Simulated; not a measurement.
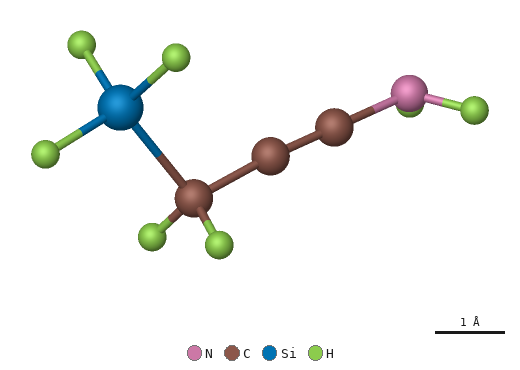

This is the input geometry for a relaxation of C₃H₇NSi (coarse preliminary run). The picture is a ball-and-stick view, seen at a tilt.

The start comes from a force field.

These are results of RKS PBE-D4/def2-SVP, not measurements.

The input:
```yaml
crystal:
  periodic: [false, false, false]
  atoms:
    - {symbol: N, position_ang: [1.199500, 2.790300, -0.410300]}
    - {symbol: C, position_ang: [0.786300, 1.468500, -0.059700]}
    - {symbol: C, position_ang: [0.456700, 0.350500, 0.223400]}
    - {symbol: C, position_ang: [0.195100, -1.017000, 0.596900]}
    - {symbol: Si, position_ang: [-1.361700, -1.693600, -0.331100]}
    - {symbol: H, position_ang: [1.092100, 3.512500, 0.348500]}
    - {symbol: H, position_ang: [2.103500, 2.922000, -0.833800]}
    - {symbol: H, position_ang: [-0.038200, -1.056400, 1.670900]}
    - {symbol: H, position_ang: [0.978700, -1.671700, 0.455000]}
    - {symbol: H, position_ang: [-1.122000, -1.719300, -1.757000]}
    - {symbol: H, position_ang: [-1.656600, -3.077500, 0.149400]}
    - {symbol: H, position_ang: [-2.556400, -0.863400, -0.018000]}
basis:
  gaussian: {orbitals: def2-SVP}
hamiltonian: {xc: pbe, dispersion: d4}
relax: {f_tol: 0.03, max_steps: 200}
```

Launched with:
```bash
dft run in.yaml --threads 4 --pin off --events-out ev --progress --plain --max-ram 10444MiB
```

Q: What does the optimiser find from here?

A: H6 moves most after the best rigid fit: 1.28 Å. Largest moves by element: H 1.28 Å, C 0.24 Å, N 0.20 Å, Si 0.16 Å. Near-neighbour distances that change, for instance: C4–H9 1.031 → 1.114 Å, N1–C2 1.429 → 1.353 Å, Si5–H10 1.446 → 1.503 Å, C2–C3 1.199 → 1.229 Å. Bond angles that change, for instance: C3–C4–H8 109.0° → 112.7°, C2–N1–H7 118.9° → 115.4°, H6–N1–H7 107.8° → 111.3°. The energy falls by 10.3 kcal/mol in 25 accepted moves (29 points after the start). Largest force component: 5.4 eV/Å at the start, 0.02 eV/Å at the end. The line search rejected the trial steps at points 12, 15, 20, 23 of the run, counted from 0. Cost: 27 s on 4 threads of AMD EPYC 7B13, with other jobs on the host.

Step by step:

```
step  E − E(0), kcal/mol  largest force component, eV/Å      note
   0                0.00                         5.3634          
   1               -8.39                         1.0768          
   2               -9.33                         0.2199          
   3               -9.43                         0.0897          
   4               -9.51                         0.1052          
   5               -9.55                         0.0767          
   6               -9.58                         0.0658          
   7               -9.59                         0.0491          
   8               -9.61                         0.0854          
   9               -9.63                         0.1582          
  10               -9.65                         0.2298          
  11               -9.69                         0.2663          
  12               -9.68                         0.1822  rejected
  13               -9.76                         0.0429          
  14               -9.84                         0.0410          
  15               -9.76                         0.5087  rejected
  16               -9.92                         0.0343          
  17               -9.97                         0.1343          
  18               -9.97                         0.4030          
  19              -10.17                         0.3414          
  20               -8.01                         2.9437  rejected
  21              -10.24                         0.0308          
  22              -10.24                         0.2371          
  23              -10.14                         0.6359  rejected
  24              -10.31                         0.0851          
  25              -10.31                         0.0500          
  26              -10.33                         0.0335          
  27              -10.34                         0.0344          
  28              -10.34                         0.0449          
  29              -10.34                         0.0202
```

The structure at the end:

```xyz
12

N     1.3190    2.6425   -0.4649
C     0.9544    1.4066   -0.0528
C     0.6665    0.2589    0.2801
C     0.2658   -1.0950    0.6230
Si   -1.3623   -1.5510   -0.2669
H     0.5512    3.2464   -0.7756
H     1.9566    3.1448    0.1615
H     0.0975   -1.2291    1.7163
H     1.0277   -1.8511    0.3245
H    -1.1739   -1.4712   -1.7560
H    -1.7712   -2.9544    0.1014
H    -2.4544   -0.6024    0.1436
```

After the run, drawn alike:

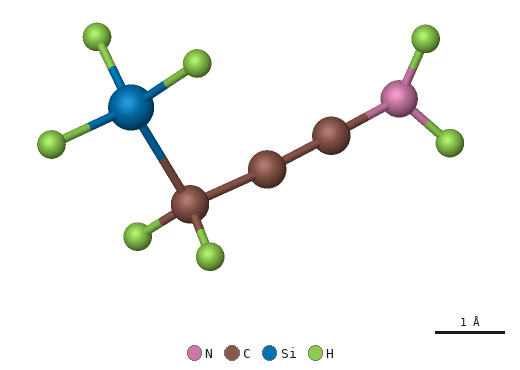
